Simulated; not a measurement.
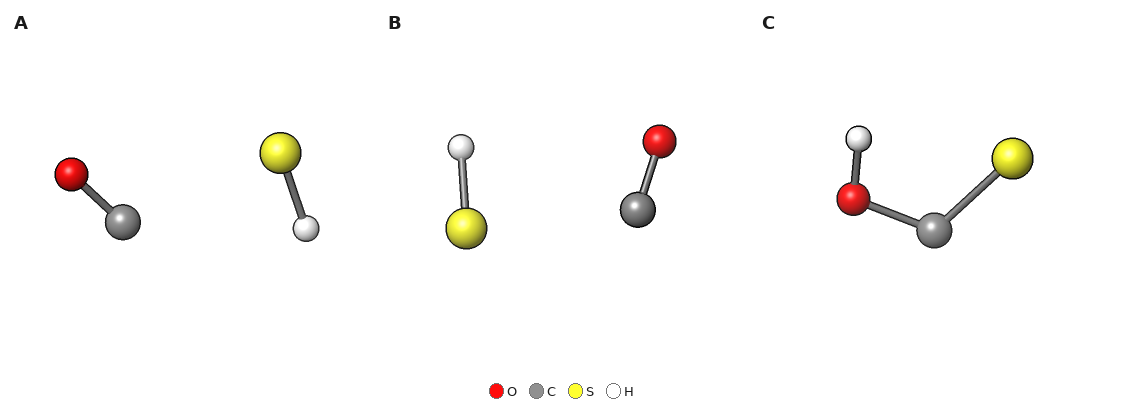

3 stationary structures of one formula. State: charge −1, singlet. Geometries: PBE-D4/def2-SVPD. Electronic energies: PBE-D4/def2-SVPD, without zero-point energy. No frequency run is at hand to confirm each as a minimum.

### Which structure is the most stable?

A is lowest (Cs); B lies 0.5 kcal/mol above it (Cs), C lies 21.3 kcal/mol above it (Cs).

Timing: 3 timed runs behind this (inputs of 4 atoms) needed 3.6 to 7.5 s of wall time each, on 2 threads of Intel Xeon Platinum 8488C. The hosts were shared with other jobs. The program was a development build.
